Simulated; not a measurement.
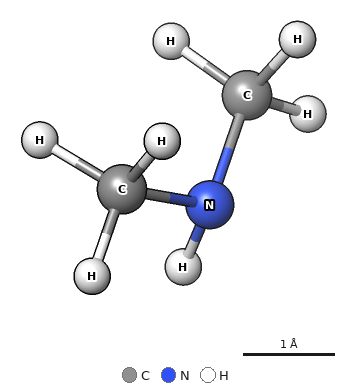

C₂H₇N, before the relaxation. The picture is a ball-and-stick view, seen from a free direction.

Computed with RKS PBE0-D4/def2-TZVP.

The input:
```yaml
crystal:
  periodic: [false, false, false]
  atoms:
    - {symbol: C, position_ang: [-0.132621, 1.172573, 0.338396]}
    - {symbol: N, position_ang: [0.232587, -0.056005, 0.978126]}
    - {symbol: C, position_ang: [0.175451, -1.208189, 0.128869]}
    - {symbol: H, position_ang: [0.011848, 2.017060, 1.012381]}
    - {symbol: H, position_ang: [-1.201053, 1.156413, 0.083376]}
    - {symbol: H, position_ang: [0.452781, 1.390820, -0.582930]}
    - {symbol: H, position_ang: [1.126478, 0.018813, 1.442312]}
    - {symbol: H, position_ang: [-0.867811, -1.418881, -0.143262]}
    - {symbol: H, position_ang: [0.543504, -2.091606, 0.650784]}
    - {symbol: H, position_ang: [0.776367, -1.109832, -0.803009]}
basis:
  gaussian: {orbitals: def2-TZVP}
hamiltonian: {xc: pbe0, dispersion: d4}
relax: {f_tol: 0.005, max_steps: 200}
```

Launched with:
```bash
dft run in.yaml --threads 4 --pin off --events-out ev --progress --plain --max-ram 9574MiB
```

**What does the optimiser find from here?**

H7 moves most after the best rigid fit: 0.064 Å. By element the largest moves are H 0.064 Å, N 0.031 Å, C 0.006 Å. Among the contacts that change: C1–N2 1.432 → 1.445 Å, C1–H6 1.113 → 1.104 Å, C1–H5 1.099 → 1.094 Å. Over 5 geometry steps the energy falls by 1.86 kJ/mol. Largest force component: 0.53 eV/Å at the start, 0.0026 eV/Å at the end. Cost: 7 s on 4 threads of Arm Neoverse V1 (shared host).

The structure at the end:

```xyz
10

C    -0.1331    1.1701    0.3440
N     0.2375   -0.0580    1.0083
C     0.1745   -1.2069    0.1348
H    -0.0146    2.0140    1.0266
H    -1.1876    1.1245    0.0560
H     0.4488    1.3794   -0.5705
H     1.1682    0.0284    1.3945
H    -0.8635   -1.3804   -0.1645
H     0.5175   -2.0978    0.6647
H     0.7699   -1.1021   -0.7888
```

After the run, drawn alike:

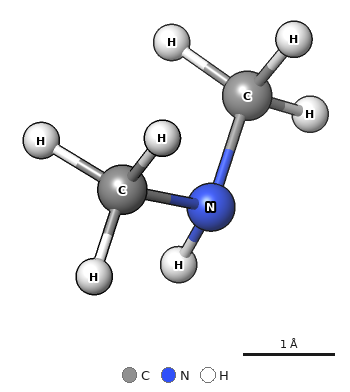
